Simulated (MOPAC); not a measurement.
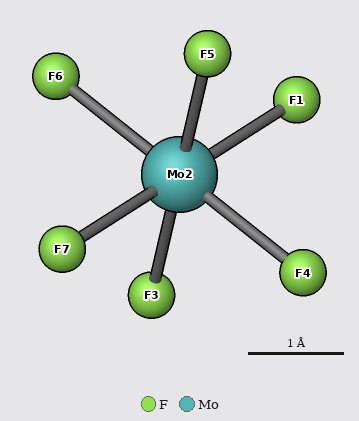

Figure 1. The structure (ball-and-stick view, seen at a tilt; atoms are numbered from 1 in the order of the input). Sticks mark near contacts.

## Energy and gradient calculation, with input and output: MoF6

MoF6 (molybdenum hexafluoride), SMILES [F][Mo]([F])([F])([F])([F])[F], computed with PM6-D3H4X, closed shell, dispersion D3H4X (MOPAC 23.2.5).

The geometry comes from this level: PBE0-D4/def2-TZVP.

### Input (calc.mop)
```
DISP PL SCFCRT=1 1SCF GRADIENTS PM6-D3H4X AUX(PRECISION=9) THREADS=1

[F][Mo]([F])([F])([F])([F])[F]
F     0.000000  0    0.000000  0    0.000000  0   0   0   0
Mo    1.816863  1    0.000000  0    0.000000  0   1   0   0
F     1.816860  1   89.989200  1    0.000000  0   2   1   0
F     1.816859  1   89.998960  1  -90.010990  1   2   3   1
F     1.816857  1   89.998520  1 -179.978100  1   2   4   3
F     1.816863  1   90.001190  1  -90.006120  1   2   5   1
F     1.816852  1   90.010750  1 -179.995260  1   2   5   1
```

Machine: 1 thread of Arm Neoverse N1, 16 GiB of memory available, shared host.

Command:
```bash
mopac calc.mop
```

### Output
```
MOPAC v23.2.5
PM6-D3H4X CALCULATION RESULTS

 *  PM6-D3H4   - CORRECT DISPERSION AND HYDROGEN BOND TERMS USING THE D3H4 METHOD
 *  1SCF       - DO 1 SCF AND THEN STOP
 *  THREADS=1  - MULTI-THREADING NOT USED
 *  SCFCRT     - DEFAULT SCF CRITERION REPLACED BY    1.00
 *  AUX        - OUTPUT AUXILIARY INFORMATION
 *  GRADIENTS  - ALL GRADIENTS TO BE PRINTED
 *  DISP       - PRINT DISPERSION AND HYDROGEN BOND ENERGIES
 *  PL         - MONITOR CONVERGENCE IN DENSITY MATRIX
DISP PL SCFCRT=1 1SCF GRADIENTS PM6-D3H4X AUX(PRECISION=9) THREADS=1

 [F][Mo]([F])([F])([F])([F])[F]
  ATOM    CHEMICAL      BOND LENGTH      BOND ANGLE     TWIST ANGLE
 NUMBER    SYMBOL       (ANGSTROMS)      (DEGREES)       (DEGREES)
   (I)                     NA:I           NB:NA:I       NC:NB:NA:I       NA    NB    NC
     1       F          0.00000000       0.0000000       0.0000000        0     0     0
     2      Mo          1.81686300  *    0.0000000       0.0000000        1     0     0
     3       F          1.81686000  *   89.9892000  *    0.0000000        2     1     0
     4       F          1.81685900  *   89.9989600  *  -90.0109900  *     2     3     1
     5       F          1.81685700  *   89.9985200  * -179.9781000  *     2     4     3
     6       F          1.81686300  *   90.0011900  *  -90.0061200  *     2     5     1
     7       F          1.81685200  *   90.0107500  * -179.9952600  *     2     5     1

          CARTESIAN COORDINATES

    NO.       ATOM           X           Y           Z

     1         F          0.0000      0.0000      0.0000
     2        Mo          1.8169      0.0000      0.0000
     3         F          1.8165      1.8169      0.0000
     4         F          1.8172      0.0000      1.8169
     5         F          1.8165     -1.8169      0.0001
     6         F          1.8171     -0.0000     -1.8169
     7         F          3.6337     -0.0000     -0.0002

           Empirical Formula: F6 Mo  =     7 atoms

      MOLECULAR POINT GROUP   :   Oh

      RHF CALCULATION, NO. OF DOUBLY OCCUPIED LEVELS = 24

  SCF CRITERION =     1.000
 ITERATION   1 PLS= 0.100E+01 0.000E+00 ENERGY     3008.372266 DELTAE 2908.3722662
 ITERATION   2 PLS= 0.107E+01 0.000E+00 ENERGY       78.808942 DELTAE-2929.5633242
 ITERATION   3 PLS= 0.245E+00 0.000E+00 ENERGY     -259.905017 DELTAE -338.7139592
 ITERATION   4 PLS= 0.143E+00 0.000E+00 ENERGY     -476.237005 DELTAE -216.3319881
 ITERATION   5 PLS= 0.419E-01 0.000E+00 ENERGY     -354.417548 DELTAE  121.8194575
 ITERATION   6 PLS= 0.291E-01 0.000E+00 ENERGY     -356.984708 DELTAE   -2.5671601
 ITERATION   7 PLS= 0.125E-01 0.000E+00 ENERGY     -357.799633 DELTAE   -0.8149250
 ITERATION   8 PLS= 0.779E-02 0.000E+00 ENERGY     -357.699355 DELTAE    0.1002783

 -------------------------------------------------------------------------------
 DISP PL SCFCRT=1 1SCF GRADIENTS PM6-D3H4X AUX(PRECISION=9) THREADS=1

 [F][Mo]([F])([F])([F])([F])[F]

     1SCF WAS SPECIFIED, SO BFGS WAS NOT USED
     SCF FIELD WAS ACHIEVED

                              PM6-D3H4X CALCULATION

          FINAL HEAT OF FORMATION =       -357.72508 KCAL/MOL =   -1496.72172 KJ/MOL

          TOTAL ENERGY            =     -69742.56268 KCAL/MOL = ELECTRONIC ENERGY + CORE-CORE REPULSION
          ENERGY OF ATOMS         =      69385.12307 KCAL/MOL
                              SUM =       -357.43961 KCAL/MOL
          DISPERSION ENERGY       =         -0.28547 KCAL/MOL
                              SUM =       -357.72508 KCAL/MOL = FINAL HEAT OF FORMATION

          TOTAL ENERGY            =      -3024.32376 EV
          ELECTRONIC ENERGY       =      -8192.20992 EV
          CORE-CORE REPULSION     =       5167.88616 EV
          COSMO AREA              =        120.96 SQUARE ANGSTROMS
          COSMO VOLUME            =        112.68 CUBIC ANGSTROMS

          GRADIENT NORM           =          5.27817          =       1.99496 PER ATOM
          IONIZATION POTENTIAL    =         15.051239 EV
          HOMO LUMO ENERGIES (EV) =        -15.051 -3.169
          NO. OF FILLED LEVELS    =         24
          MOLECULAR WEIGHT        =        209.9304         POINT GROUP:  Oh

          MOLECULAR DIMENSIONS (Angstroms)

            Atom       Atom       Distance
            F     6    F     4     3.63372
            F     5    F     3     3.63372
            F     7    F     1     3.63371

          SCF CALCULATIONS        =          1

          WALL-CLOCK TIME         =      0.035 SECONDS
          COMPUTATION TIME        =      0.020 SECONDS

          LARGEST ATOMIC GRADIENTS

          Atom     Label                     Cartesian Gradients           Cartesian Coordinates       |Gradient|
                                           X          Y          Z        X          Y          Z

             2      Mo                   2.157      0.000      0.000    1.81686    0.00000    0.00000      2.157
             6       F                   2.157     -0.000      0.004    1.81706   -0.00004   -1.81686      2.157
             3       F                   2.155     -0.000      0.000    1.81652    1.81686    0.00000      2.155
             4       F                   2.155      0.001      0.004    1.81721    0.00003    1.81686      2.155
             5       F                   2.154      0.001     -0.002    1.81651   -1.81686    0.00008      2.154
             7       F                   2.151     -0.000     -0.000    3.63371   -0.00001   -0.00015      2.151

       FINAL  POINT  AND  DERIVATIVES

   PARAMETER     ATOM    TYPE            VALUE        GRADIENT
      1          2 Mo    BOND            1.816863      2.157198  KCAL/ANGSTROM
      2          3  F    BOND            1.816860      2.155225  KCAL/ANGSTROM
      3          3  F    ANGLE          89.989200     -0.000433  KCAL/RADIAN
      4          4  F    BOND            1.816859      2.154754  KCAL/ANGSTROM
      5          4  F    ANGLE          89.998960      0.001222  KCAL/RADIAN
      6          4  F    DIHEDRAL      -90.010990      0.004431  KCAL/RADIAN
      7          5  F    BOND            1.816857      2.153794  KCAL/ANGSTROM
      8          5  F    ANGLE          89.998520      0.001247  KCAL/RADIAN
      9          5  F    DIHEDRAL     -179.978100     -0.001860  KCAL/RADIAN
     10          6  F    BOND            1.816863      2.156919  KCAL/ANGSTROM
     11          6  F    ANGLE          90.001190     -0.000068  KCAL/RADIAN
     12          6  F    DIHEDRAL      -90.006120      0.004020  KCAL/RADIAN
     13          7  F    BOND            1.816852      2.150911  KCAL/ANGSTROM
     14          7  F    ANGLE          90.010750     -0.000188  KCAL/RADIAN
     15          7  F    DIHEDRAL     -179.995260     -0.000072  KCAL/RADIAN

  ATOM    CHEMICAL      BOND LENGTH      BOND ANGLE     TWIST ANGLE
 NUMBER    SYMBOL       (ANGSTROMS)      (DEGREES)       (DEGREES)
   (I)                     NA:I           NB:NA:I       NC:NB:NA:I       NA    NB    NC
     1       F          0.00000000       0.0000000       0.0000000        0     0     0
     2      Mo          1.81686300  *    0.0000000       0.0000000        1     0     0
     3       F          1.81686000  *   89.9892000  *    0.0000000        2     1     0
     4       F          1.81685900  *   89.9989600  *  -90.0109900  *     2     3     1
     5       F          1.81685700  *   89.9985200  * -179.9781000  *     2     4     3
     6       F          1.81686300  *   90.0011900  *  -90.0061200  *     2     5     1
     7       F          1.81685200  *   90.0107500  * -179.9952600  *     2     5     1

                             CARTESIAN COORDINATES

   1    F        0.000000000     0.000000000     0.000000000
   2   Mo        1.816863000     0.000000000     0.000000000
   3    F        1.816520530     1.816859968     0.000000000
   4    F        1.817211489     0.000033044     1.816858966
   5    F        1.816511033    -1.816856964     0.000080043
   6    F        1.817057074    -0.000042345    -1.816862989
   7    F        3.633714994    -0.000011090    -0.000150305

           Empirical Formula: F6 Mo  =     7 atoms

      MOLECULAR POINT GROUP   :   Oh

                  EIGENVALUES
 -42.90994 -42.90990 -40.64075 -40.64074 -40.64072 -40.62379 -20.14505 -20.14503
 -20.14502 -19.41963 -19.41962 -15.77120 -15.77120 -15.77120 -15.66342 -15.22912
 -15.22911 -15.22910 -15.11354 -15.11353 -15.11352 -15.05124 -15.05124 -15.05124
  -3.16946  -1.82169  -1.82168  -1.82167   1.01030   1.01031   3.51514   3.51514
   3.51515

              NET ATOMIC CHARGES AND DIPOLE CONTRIBUTIONS

  ATOM NO.   TYPE          CHARGE      No. of ELECS.   s-Pop       p-Pop       d-Pop
    1          F          -0.335267        7.3353     1.92572     5.40955
    2         Mo           2.011593        3.9884     0.07950     0.41046     3.49844
    3          F          -0.335266        7.3353     1.92572     5.40955
    4          F          -0.335266        7.3353     1.92572     5.40955
    5          F          -0.335264        7.3353     1.92572     5.40954
    6          F          -0.335267        7.3353     1.92572     5.40955
    7          F          -0.335263        7.3353     1.92572     5.40954
 DIPOLE           X         Y         Z       TOTAL
 POINT-CHG.     0.000     0.000     0.000     0.000
 HYBRID         0.000     0.000     0.000     0.000
 SUM            0.000     0.000     0.000     0.000

          ATOMIC ORBITAL ELECTRON POPULATIONS

     Atom    s        px        py        pz      x^2-y^2     xz        z^2       yz        xy
    1  F   1.92572   1.80473   1.80242   1.80239
    2 Mo   0.07950   0.13682   0.13682   0.13682   0.65923   0.72666   0.65923   0.72666   0.72666
    3  F   1.92572   1.80241   1.80474   1.80240
    4  F   1.92572   1.80240   1.80241   1.80474
    5  F   1.92572   1.80240   1.80474   1.80240
    6  F   1.92572   1.80241   1.80240   1.80473
    7  F   1.92572   1.80474   1.80239   1.80241

 *                    *
 * JOB ENDED NORMALLY *
 *                    *

 TOTAL JOB TIME:             0.05 SECONDS

 == MOPAC DONE ==
```

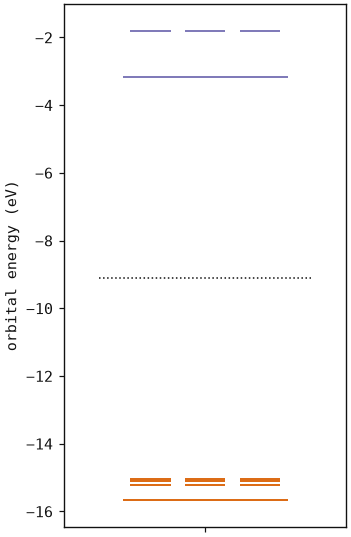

Figure 2. Orbital energies near the frontier; the dotted line parts filled from empty levels, and levels within 0.02 eV of each other stand side by side. Highest filled −15.05 eV, lowest empty −3.17 eV, 11.88 eV apart.

### Summary

| quantity | value |
| --- | --- |
| outcome | converged |
| total energy | −111.141848 hartree |
| dispersion energy | −0.000455 hartree |
| heat of formation | −357.73 kcal/mol |
| basis functions | 33 |
| HOMO | −15.05 eV |
| LUMO | −3.17 eV |
| dipole moment | 0.00 D |
| peak memory | 0.076 GiB |

These settings are looser than, or depart from, a standard set-up, so the numbers are not reference values for this system. MOPAC's energies along a path are heats of formation.
